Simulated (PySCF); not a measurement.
**C4H5NS (5-methylthiazole) at 6 levels**

We compute a comparison of 6 runs (HF/3-21G, HF/def2-SVP, B3LYP/6-31G*, B2PLYP/6-31G**, PBE0/def2-SVP, PBE0/aug-cc-pVDZ) of C4H5NS (5-methylthiazole). 

Program for the calculation: PySCF 2.14.0.

## Step 1: Starting point

The species is C4H5NS (11 atoms), meant as a singlet with charge 0. As SMILES, `Cc1cncs1`. The coordinates come from a PBE0-D4/def2-TZVP relaxation.

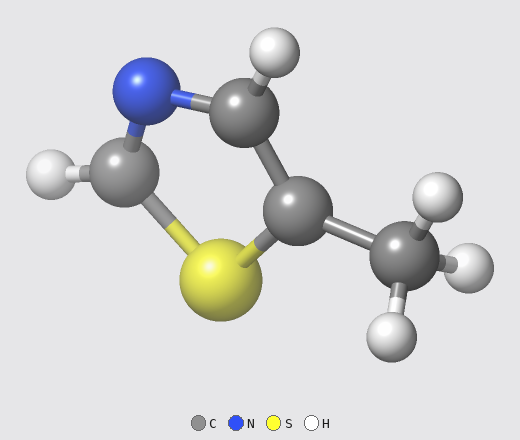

Viewed from a chosen angle; carbon grey, nitrogen blue, sulfur yellow, hydrogen white.

## Step 2: Energy and gradient at HF/3-21G (run 1)

Contents of geometry.xyz:

```xyz
11

C     -0.180970    -0.409870     1.714030
C     -0.108710    -0.044550     0.274300
C      0.963060    -0.105380    -0.565450
N      0.757530     0.293660    -1.853350
C     -0.470800     0.664760    -2.018190
S     -1.453230     0.550650    -0.613020
H      0.795020    -0.763170     2.050200
H     -0.907720    -1.205530     1.895450
H     -0.462600     0.443360     2.336040
H      1.945980    -0.447250    -0.265440
H     -0.877540     1.023320    -2.954560
```

Contents of job.py:

```python
import pyscf.grad
from pyscf import gto

system = gto.M(
    atom='geometry.xyz',
    max_memory=1860,
    verbose=4,
    basis='3-21g',
)

calc0 = system.RHF()
calc0.conv_tol = 1e-10
calc0.kernel()
if not calc0.converged:
    calc0 = calc0.newton().run(calc0.mo_coeff, calc0.mo_occ)

etot = calc0.e_tot
print(f'total energy: {etot:.8f} hartree')
grad = calc0.Gradients().kernel()
dip = calc0.dip_moment()
pop, q = calc0.mulliken_pop()
```

Run with:

```sh
$ OMP_NUM_THREADS=1 python job.py
```

What it wrote:

```text
PySCF version 2.14.0

[... 71 lines left out ...]
converged SCF energy = -603.183954162635
total energy: -603.18395416 hartree
[... 11 lines left out ...]
Dipole moment(X, Y, Z, Debye): -0.86518, -0.25275,  1.80860
[... 80 lines left out ...]
charge of   10H =      0.28647
```

It took 3.3 s on 1 thread of Arm Neoverse V1, shared host; peak memory 0.14 GiB.

## Step 3: Energy and forces at HF/def2-SVP (run 2)

Contents of calc.py:

```python
from pyscf import gto, scf

molecule = gto.M(
    atom='''
C       -0.180970      -0.409870       1.714030
C       -0.108710      -0.044550       0.274300
C        0.963060      -0.105380      -0.565450
N        0.757530       0.293660      -1.853350
C       -0.470800       0.664760      -2.018190
S       -1.453230       0.550650      -0.613020
H        0.795020      -0.763170       2.050200
H       -0.907720      -1.205530       1.895450
H       -0.462600       0.443360       2.336040
H        1.945980      -0.447250      -0.265440
H       -0.877540       1.023320      -2.954560
''',
    charge=0,
    verbose=3,
    basis='def2-svp',
    max_memory=1860,
)

mf = scf.RHF(molecule)
mf.conv_tol = 1e-10
mf.kernel()
if not mf.converged:
    mf = mf.newton().run(mf.mo_coeff, mf.mo_occ)

e_final = mf.e_tot
print('E(%s) = %.9f' % ('HF', e_final))
grad = mf.nuc_grad_method().kernel()
dip = mf.dip_moment()
pop, q = mf.mulliken_pop()
```

Run with:

```sh
$ OMP_NUM_THREADS=1 python calc.py
```

What it wrote:

```text
converged SCF energy = -606.061294726331
[... 9 lines left out ...]
Dipole moment(X, Y, Z, Debye): -1.06553, -0.16707,  1.68778
[... 125 lines left out ...]
charge of   10H =      0.08535
```

It took 13 s on 1 thread of Arm Neoverse V1, shared host; peak memory 0.27 GiB.

Run 3 isn't shown in full; the table further down has it.

## Step 4: The energy at B2PLYP/6-31G(d,p) (spherical functions) (run 4)

Contents of calc.py:

```python
from pyscf import gto, dft, mp

mol = gto.Mole()
mol.atom = '''
C     -0.180970    -0.409870     1.714030
C     -0.108710    -0.044550     0.274300
C      0.963060    -0.105380    -0.565450
N      0.757530     0.293660    -1.853350
C     -0.470800     0.664760    -2.018190
S     -1.453230     0.550650    -0.613020
H      0.795020    -0.763170     2.050200
H     -0.907720    -1.205530     1.895450
H     -0.462600     0.443360     2.336040
H      1.945980    -0.447250    -0.265440
H     -0.877540     1.023320    -2.954560
'''
mol.basis = '6-31g**'
mol.charge = 0
mol.verbose = 4
mol.max_memory = 1860
mol.build()

calc0 = dft.RKS(mol)
calc0.xc = '0.53*HF + 0.47*B88, 0.73*LYP'
calc0.conv_tol = 1e-10
calc0.grids.level = 5
calc0.kernel()
if not calc0.converged:
    calc0 = calc0.newton().run(calc0.mo_coeff, calc0.mo_occ)

pt = mp.MP2(calc0, frozen=10).run()
e_tot = calc0.e_tot + 0.27 * pt.e_corr
print('PT2 part  %.8f' % (0.27 * pt.e_corr))
print('E = %.10f Eh' % e_tot)
dip = calc0.dip_moment()
pop, q = calc0.mulliken_pop()
```

Run with:

```sh
$ OMP_NUM_THREADS=1 python calc.py
```

What it wrote:

```text
PySCF version 2.14.0

[... 85 lines left out ...]
converged SCF energy = -607.710636178825
[... 10 lines left out ...]
Dipole moment(X, Y, Z, Debye): -0.94543, -0.19312,  1.66526
[... 125 lines left out ...]
charge of   10H =      0.15552
```

It took 47 s on 1 thread of Arm Neoverse V1, shared host; peak memory 0.62 GiB.

Run 5 isn't shown in full; the table further down has it.

## Step 5: Energy and gradient at PBE0/aug-cc-pVDZ (run 6)

Contents of job.py:

```python
import pyscf.grad
from pyscf import gto, dft

mol = gto.M(
    atom='''
C     -0.341984    -0.774542     3.239047
C     -0.205432    -0.084187     0.518352
C      1.819920    -0.199139    -1.068546
N      1.431524     0.554937    -3.502324
C     -0.889683     1.256214    -3.813826
S     -2.746207     1.040578    -1.158440
H      1.502370    -1.442182     3.874317
H     -1.715342    -2.278122     3.581881
H     -0.874187     0.837829     4.414476
H      3.677369    -0.845180    -0.501609
H     -1.658310     1.933795    -5.583309
''',
    charge=0,
    basis='aug-cc-pvdz',
    unit='bohr',
    spin=0,
    max_memory=1860,
    verbose=3,
)

ks = dft.RKS(mol)
ks.xc = 'pbe0'
ks.conv_tol = 1e-10
ks.grids.level = 5
ks.kernel()
if not ks.converged:
    ks = ks.newton().run(ks.mo_coeff, ks.mo_occ)

e_tot = ks.e_tot
print('E(%s) = %.9f' % ('PBE0', e_tot))
grad = ks.Gradients().kernel()
dip = ks.dip_moment()
pop, q = ks.mulliken_pop()
```

Run with:

```sh
$ OMP_NUM_THREADS=1 python job.py
```

What it wrote:

```text
converged SCF energy = -608.014937733912
[... 9 lines left out ...]
Dipole moment(X, Y, Z, Debye): -0.98922, -0.22549,  1.83010
[... 199 lines left out ...]
charge of   10H =     -0.31302
```

Wall time 2.8 min (1 thread of Arm Neoverse V1, shared host); peak memory 2.7 GiB.

## Step 6: Overview of the runs

| run | level | integration grid | task | energy (Eh) | dipole moment (D) | HOMO energy (eV) | LUMO energy (eV) | wall time |
| --- | --- | --- | --- | --- | --- | --- | --- | --- |
| 1 | HF/3-21G | – | gradient | -603.183954 | 2.02 | -9.34 | 3.24 | 3.3 s |
| 2 | HF/def2-SVP | – | gradient | -606.061295 | 2.00 | -9.16 | 3.17 | 13 s |
| 3 | B3LYP/6-31G* (spherical functions) | 5 | gradient | -608.358061 | 1.89 | -6.57 | -0.53 | 54 s |
| 4 | B2PLYP/6-31G** (spherical functions) | 5 | energy | -607.985850 | 1.92 | -7.60 | 1.03 | 47 s |
| 5 | PBE0/def2-SVP | 5 | gradient | -607.707342 | 2.05 | -7.03 | -0.55 | 59 s |
| 6 | PBE0/aug-cc-pVDZ | 5 | gradient | -608.014938 | 2.09 | -7.04 | -0.73 | 2.8 min |

## Step 7: Outcome

| quantity | value |
| --- | --- |
| run 6: total energy | -608.01494 Eh |
| run 6: dipole moment | 2.09 D |
| run 6: HOMO energy | -7.04 eV |
| run 6: LUMO energy | -0.73 eV |
| run 6: HOMO–LUMO gap | 6.31 eV |
| run 6: largest force on an atom | 0.711 eV/Å |

The dipole moment (its size) runs from 1.89 D (B3LYP/6-31G*) to 2.09 D (PBE0/aug-cc-pVDZ). The two ends differ in method and basis. The HOMO–LUMO gap runs from 6.04 eV (B3LYP/6-31G*) to 12.58 eV (HF/3-21G). Totals of different functionals can't be ranked against each other. All runs together took 5.8 min, the longest 2.8 min.
